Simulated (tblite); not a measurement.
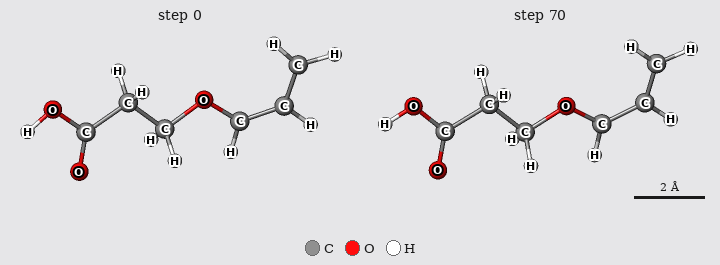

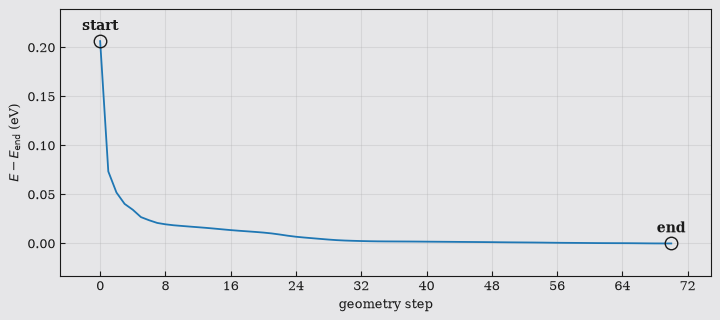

First and last geometry of a relaxation of C$_{6}$H$_{9}$O$_{3}$ (multiplicity 2), with the history of the run. A ball-and-stick model, seen at a tilt.

These are results of tblite 0.8.0, GFN2-xTB geometry optimisation, gas phase, not measurements. 

What do the curves and the structures tell?

It converged. The largest move after the best rigid fit is that of an O atom, 0.24 Å. By element the largest moves are O 0.24 Å, H 0.23 Å, C 0.10 Å. Near-neighbour distances that change, for instance: C–C 1.438 → 1.366 Å, C–C 1.351 → 1.384 Å, C–H 1.094 → 1.074 Å, C–O 1.426 → 1.408 Å. Among the angles between lasting bonds that change: C–O–H 104.3° → 110.6°, C–C–H 120.0° → 115.7°, C–O–C 113.2° → 116.4°. Over 70 geometry steps the energy falls by 0.206 eV.

Run time: the GFN2-xTB geometry optimisation behind this (18 atoms in its input) took 0.49 s on one thread of Arm Neoverse V1, with a peak memory of 0.17 GiB. The host was shared with other jobs, which can slow a run.
